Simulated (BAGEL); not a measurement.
# ScNH2Cl2 (SMILES [NH2][Sc]([Cl])[Cl]): HF/cc-pVDZ (density fitting with qzvpp-jkfit)

What is the energy change on altering one bond length of ScNH2Cl2 at HF/cc-pVDZ (density fitting with qzvpp-jkfit)? 

The results are computed with BAGEL 1.2.2.

6 further runs of the same task are left out: 2 that didn't finish, 4 set aside as unsound or not needed.

### 1 The system as given

ScNH2Cl2: 6 atoms, total charge 0, spin state singlet. As SMILES, `[NH2][Sc]([Cl])[Cl]`. The shape is that of a PBE0-D4/def2-TZVP optimisation. This is one conformer, not always the lowest.

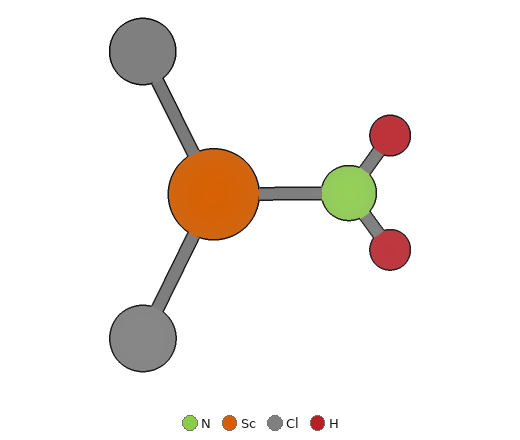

The structure, seen from a chosen angle (nitrogen green, scandium orange, chlorine grey, hydrogen red).

### 2 The energy at HF/cc-pVDZ (density fitting with qzvpp-jkfit)

Input file calc.json:

```json
{ "bagel" : [

{
  "title" : "molecule",
  "basis" : "cc-pvdz.json",
  "df_basis" : "qzvpp-jkfit",
  "angstrom" : "true",
  "geometry" : [
    { "atom" : "N", "xyz" : [      -0.211600,       1.079800,      -0.010300 ] },
    { "atom" : "Sc", "xyz" : [       0.169700,      -0.822600,      -0.004900 ] },
    { "atom" : "Cl", "xyz" : [       2.037200,      -1.484600,       1.163400 ] },
    { "atom" : "Cl", "xyz" : [      -1.297000,      -2.158400,      -1.168800 ] },
    { "atom" : "H", "xyz" : [       0.335500,       1.795800,       0.452100 ] },
    { "atom" : "H", "xyz" : [      -0.991700,       1.526100,      -0.477500 ] }
  ]
},

{ "title" : "hf" },

{ "title" : "print", "file" : "orbitals.molden", "orbitals" : "true" }

]}
```

The basis set cc-pVDZ is read from a file made from the Basis Set Exchange's data (not shown).

The run is started by

```console
BAGEL_NUM_THREADS=1 BAGEL calc.json > calc.out
```

The program printed:

```text
* using 1 threads per process

  ===============================================================
  ===============================================================

  *** Geometry ***

  { "atom" : "N", "xyz" : [     -0.399866,      2.040526,     -0.019464 ] },
  { "atom" : "Sc", "xyz" : [      0.320687,     -1.554489,     -0.009260 ] },
  { "atom" : "Cl", "xyz" : [      3.849750,     -2.805487,      2.198507 ] },
  { "atom" : "Cl", "xyz" : [     -2.450975,     -4.078785,     -2.208712 ] },
  { "atom" : "H", "xyz" : [      0.634003,      3.393570,      0.854345 ] },
  { "atom" : "H", "xyz" : [     -1.874041,      2.883911,     -0.902344 ] },

  Number of auxiliary basis functions:      633

  Since a DF basis is specified, we compute 2- and 3-index integrals:
    o Being stored without compression. Storage requirement is 0.054 GB

  Number of basis functions:      103
  Number of electrons      :       64

    * METHOD: MOLECULE                             0.57

  *** RHF ***

  === Nuclear Repulsion ===
   301.0579350243

      * DIIS with orbital gradients will be used.

  === RHF iteration (cc-pvdz.json) ===
      0      -1734.34115171          0.01613393           0.23
      1      -1734.50440883          0.01360228           0.16
      2      -1734.63695576          0.00113764           0.16
      3      -1734.63868100          0.00034191           0.17
      4      -1734.63888055          0.00007545           0.17
      5      -1734.63889253          0.00002278           0.17
      6      -1734.63889342          0.00000784           0.18
      7      -1734.63889352          0.00000235           0.17
      8      -1734.63889353          0.00000134           0.17
      9      -1734.63889353          0.00000044           0.16
     10      -1734.63889353          0.00000017           0.17
     11      -1734.63889353          0.00000005           0.17
     12      -1734.63889353          0.00000002           0.17
     13      -1734.63889353          0.00000001           0.17
    * SCF iteration converged.

    * Permanent dipole moment:
           (    0.222027,    -1.105619,     0.002690) a.u.

    * METHOD: HF                                   2.79

    * METHOD: PRINT                                0.02

  ===============================================================
```

Wall time 3.9 s (1 thread of Arm Neoverse V2, shared host); peak memory 0.19 GiB.

### 3 The distorted shape

Input file input.json:

```json
{ "bagel" : [

{
  "title" : "molecule",
  "basis" : "cc-pvdz.json",
  "df_basis" : "qzvpp-jkfit",
  "angstrom" : true,
  "geometry" : [
    { "atom" : "N", "xyz" : [       0.961765,       2.148445,       0.920824 ] },
    { "atom" : "Sc", "xyz" : [       1.343065,       0.246045,       0.926224 ] },
    { "atom" : "Cl", "xyz" : [       3.210565,      -0.415955,       2.094524 ] },
    { "atom" : "Cl", "xyz" : [      -1.297000,      -2.158400,      -1.168800 ] },
    { "atom" : "H", "xyz" : [       1.508865,       2.864445,       1.383224 ] },
    { "atom" : "H", "xyz" : [       0.181665,       2.594745,       0.453624 ] }
  ]
},

{ "title" : "hf" },

{ "title" : "print", "file" : "orbitals.molden", "orbitals" : true }

]}
```

The basis set cc-pVDZ is read from a file made from the Basis Set Exchange's data (not shown).

The run is started by

```console
BAGEL_NUM_THREADS=1 BAGEL input.json > input.out
```

The program printed:

```text
* using 1 threads per process

  ===============================================================
  ===============================================================

  *** Geometry ***

  { "atom" : "N", "xyz" : [      1.817472,      4.059973,      1.740105 ] },
  { "atom" : "Sc", "xyz" : [      2.538025,      0.464958,      1.750310 ] },
  { "atom" : "Cl", "xyz" : [      6.067089,     -0.786041,      3.958077 ] },
  { "atom" : "Cl", "xyz" : [     -2.450975,     -4.078785,     -2.208712 ] },
  { "atom" : "H", "xyz" : [      2.851342,      5.413017,      2.613915 ] },
  { "atom" : "H", "xyz" : [      0.343297,      4.903357,      0.857225 ] },

  Number of auxiliary basis functions:      633

  Since a DF basis is specified, we compute 2- and 3-index integrals:
    o Being stored without compression. Storage requirement is 0.054 GB

  Number of basis functions:      103
  Number of electrons      :       64

    * METHOD: MOLECULE                             0.58

  *** RHF ***

  === Nuclear Repulsion ===
   246.9238479319

      * DIIS with orbital gradients will be used.

  === RHF iteration (cc-pvdz.json) ===
      0      -1734.13987994          0.01629815           0.15
      1      -1734.29441775          0.01634962           0.16
      2      -1734.49702923          0.00141148           0.19
      3      -1734.49978429          0.00047065           0.16
      4      -1734.50016138          0.00011793           0.18
      5      -1734.50019465          0.00003514           0.16
      6      -1734.50019815          0.00001218           0.17
      7      -1734.50019868          0.00000411           0.19
      8      -1734.50019875          0.00000191           0.21
      9      -1734.50019876          0.00000080           0.20
     10      -1734.50019876          0.00000027           0.18
     11      -1734.50019876          0.00000010           0.16
     12      -1734.50019876          0.00000004           0.17
     13      -1734.50019876          0.00000002           0.20
     14      -1734.50019876          0.00000001           0.14
    * SCF iteration converged.

    * Permanent dipole moment:
           (   -2.426603,    -3.540905,    -2.101939) a.u.

    * METHOD: HF                                   2.97

    * METHOD: PRINT                                0.02

  ===============================================================
```

Wall time 3.9 s (1 thread of Arm Neoverse V2, shared host); peak memory 0.19 GiB.

### 4 Results

Level: HF/cc-pVDZ (density fitting with qzvpp-jkfit).

```
                                                           quantity           value
                                          first shape: total energy  -1734.63889 Eh
                                         first shape: dipole moment          2.87 D
                                           first shape: HOMO energy       -11.32 eV
                                           first shape: LUMO energy         0.31 eV
                                         first shape: HOMO–LUMO gap        11.63 eV
                                      distorted shape: total energy  -1734.50020 Eh
                                     distorted shape: dipole moment         12.15 D
                                       distorted shape: HOMO energy        -8.53 eV
                                       distorted shape: LUMO energy        -1.48 eV
                                     distorted shape: HOMO–LUMO gap         7.04 eV
energy change with the Sc2–Cl4 bond stretched from 2.300 to 4.140 Å        3.774 eV
```

**Reading.** One bond (distorted shape) is far stretched, which a spin-restricted single reference describes badly; a broken-symmetry solution may lie lower. With the Sc2–Cl4 bond stretched from 2.300 to 4.140 Å the energy rises by 3.77 eV (87 kcal/mol). The first shape isn't relaxed at this level, so the change isn't measured from a minimum. A restricted reference can't describe the breaking bond well at this length.
